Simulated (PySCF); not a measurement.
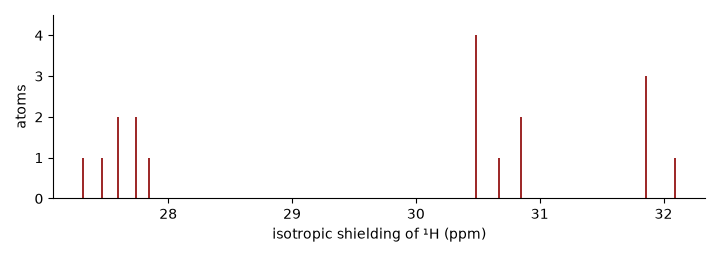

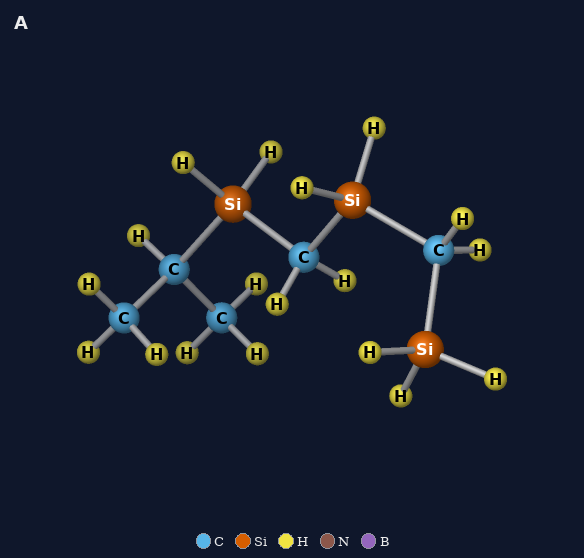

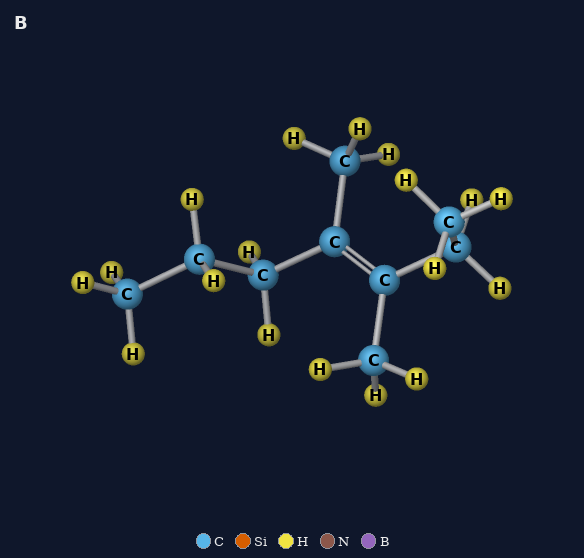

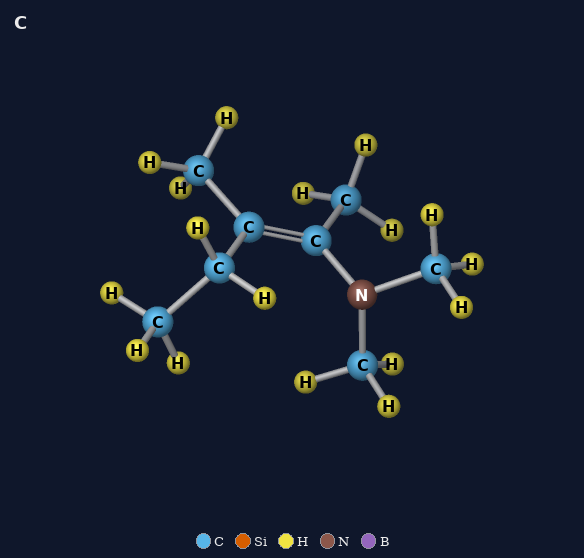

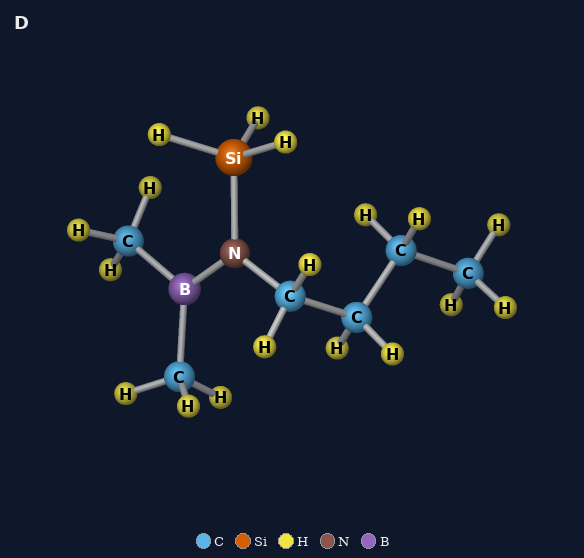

The sticks are computed shieldings of one of the molecules, for one fixed geometry (GFN2-xTB) with near-equal lines merged to their mean. Low shielding means a high chemical shift. Method: GIAO PBE0/pcSseg-1 NMR shielding, non-relativistic, gas phase (PySCF 2.14.0).

> Which molecule gives this pattern?

A, `CC(C)[SiH2]C[SiH2]C[SiH3]`. Its 18 H atoms give lines at 27.31, 27.47, 27.59 (2 atoms), 27.74 (2 atoms), 27.84, 30.48 (4 atoms), 30.67, 30.85 (2 atoms), 31.86 (3 atoms), 32.10 ppm.

The geometry is semi-empirical. Around B, Si such bond lengths and angles can be off by a tenth of an ångström or more and by several degrees, and values that hang on the shape move with them.

Timing: 4 timed runs behind this (PBE0/pcSseg-1 NMR shielding; inputs of 26 to 27 atoms) took 68 to 94 s of wall time each, on one thread of Arm Neoverse V1 or Arm Neoverse V2. The hosts were shared with other jobs.
